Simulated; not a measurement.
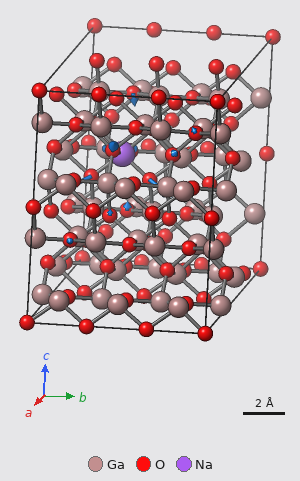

A relaxation of a defect cell of composition Ga$_{47}$O$_{72}$Na (cell charge +1). The starting structure is drawn; blue arrows show the displacements, magnified 5 times.

A ball-and-stick model of the cell of the calculation (origin shifted), seen slightly off an axis.

The atoms of the start lie slightly off their symmetric places, so part of the fall in energy undoes that.

Computed with DFT, PBEsol, PAW, plane waves. Settings: plane-wave cutoff 420 eV; k-point mesh 1 × 1 × 1; mesh shifted by (0.25, 0.25, 0.25); collinear spin; atoms relaxed in a fixed cell; force threshold 0.03 eV/Å; at most 80 steps.

**Which element moves most?**

Oxygen: up to 0.34 Å, against 0.08 Å for gallium.

**What did the optimiser do to the structure, and how much energy did it gain?**

The energy falls by 2.729 eV per cell of the calculation in 6 geometry steps. Largest force component: 2.7 eV/Å at the start, 0.014 eV/Å at the end. The largest moves, 0.34 Å, are those of O atoms. By element the largest moves are O 0.34 Å, Ga 0.08 Å, Na 0.05 Å. The cell doesn't change. Some distances before and after: Na–O 1.911 → 2.205 Å, Na–O 1.934 → 2.211 Å, Na–O 2.064 → 2.273 Å, Na–O 2.002 → 2.198 Å. Among the angles between lasting bonds that change: O–Ga–O 80.4° → 92.9°, Ga–O–Na 122.6° → 110.3°, Ga–O–Na 122.4° → 110.3°. The program noted that the starting moments weren't kept. The run may lie on a higher electronic state than the lowest, so the end point isn't shown to be the ground-state structure. The run took 22 s on 1 × NVIDIA GB200 with 8 threads of Arm Neoverse-V2, peak memory 3.5 GiB.

Limits of the set-up: the cell is charged, on a uniform background, and energies carry no finite-size correction.
